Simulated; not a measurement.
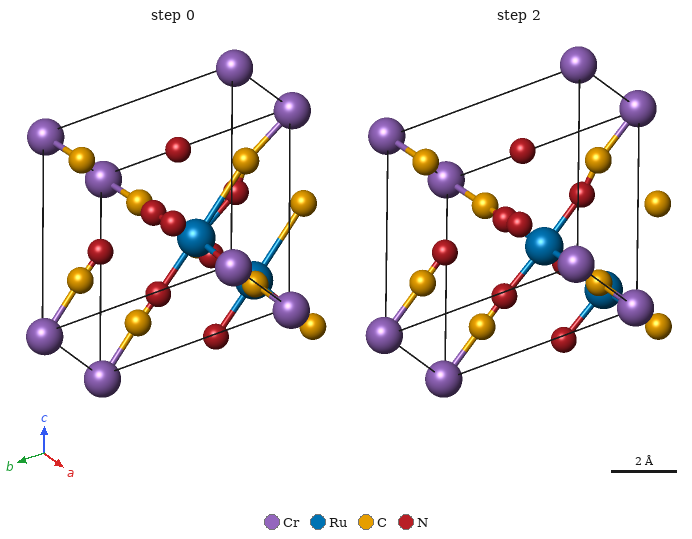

The structure of a crystal of CrRuC4N4 (a generated structure, set up in P1) (coarse preliminary run) before (left) and after (right) a relaxation, at one scale.

A ball-and-stick model of the cell of the calculation, repeated 2 × 1 × 1 with one cell outlined, seen from a free direction.

All numbers below come from an electronic-structure code, DFT PBE, scalar-relativistic, plane waves, PAW.

The input:
```yaml
crystal:
  lattice:
    - [-0.0253406677, 0.0114642648, 3.0753244751]
    - [7.1863066921, 0.0227000061, -0.0591231283]
    - [0.0227000061, 7.3792691614, 0.0267476455]
  atoms:
    - { symbol: Cr, position: [0.0454984182, 0.0018006069, -0.0047617458], spin: 2.76 }
    - { symbol: Ru, position: [-0.0379761527, 0.4819524083, 0.5054530523], spin: -0.65 }
    - { symbol: C, position: [-0.0568455737, 0.2151740862, 0.7950322854] }
    - { symbol: C, position: [0.0135995962, 0.8045749621, 0.201801581] }
    - { symbol: C, position: [-0.0169114437, 0.1749701968, 0.1727570816] }
    - { symbol: C, position: [0.0124586766, 0.7995286491, 0.8024298923] }
    - { symbol: "N", position: [0.0838799666, 0.3105548578, 0.701390482] }
    - { symbol: "N", position: [0.0120875525, 0.697809157, 0.3084724635] }
    - { symbol: "N", position: [-0.0009983347, 0.3093824564, 0.3134469695] }
    - { symbol: "N", position: [0.9452072948, 0.7042526196, 0.7039779383] }
basis:
  ecutwfc: 420
kpoints:
  mp_grid: { grid: [8, 4, 4] }
hamiltonian:
  xc: pbe
scf:
  occupations: { method: gaussian, width: 0.2 }
  lower_state_search: "off"
output:
  forces: true
  stress: true
  eigenvalues: true
  populations: true
magnetization:
  spin_polarized: true
relax:
  adjacent_minimum: "off"
  f_tol: 0.025
  max_steps: 60
  cell: { stress_tol: 0.25 }
```

Launched with:
```bash
dft run input.yaml --threads 1 --pin off --max-ram 2560MiB --backend cpu --events-out ev --progress --plain --runs-dir out
```

Q: Describe what moved and what it gained.

A: The run was cut off at its time limit before the relaxation converged, so the last structure is only a point on the way. The largest move relative to the cell is that of Ru2, 0.22 Å roughly along [3 1 −1]. By element the largest moves are Ru 0.22 Å, C 0.20 Å, N 0.20 Å, Cr 0.16 Å. The drawn cell changes as follows: a 3.075 → 3.141 Å (+2.1 %), b 7.187 → 7.267 Å (+1.1 %), c 7.379 → 7.316 Å (−0.9 %), α 89.6° → 90.9°, β 89.6° → 90.2°, γ 90.9° → 91.6°; the volume changes by +2.4 %. Near-neighbour distances that change, for instance: Ru2–C3 2.862 → 3.169 Å, C5–N9 1.423 → 1.196 Å, C6–N10 1.021 → 1.198 Å, Ru2–N10 2.175 → 2.013 Å. Bond angles that change, for instance: Ru2–N7–C3 144.4° → 162.4°, N7–Ru2–N8 163.4° → 176.4°, Cr1–C3–N7 147.4° → 159.5°. The space group stays P1 (No. 1). After 2 geometry steps the energy has fallen by 545 meV per atom. Largest force component: 19 eV/Å at the start, 1.8 eV/Å at the end. Pressure: 13.04 GPa at the start and −2.62 GPa at the end.

Limits of the set-up: layers or molecules are held without a dispersion correction, so their spacing is unreliable.

Cost: the PBE cell relaxation behind this (10 atoms in its input) was stopped at its time limit after 9.3 min of wall time on one thread of Intel Xeon Platinum 8175M (Skylake/Cascade Lake), with a peak memory of 0.98 GiB. The host was shared, and the program was a development build.
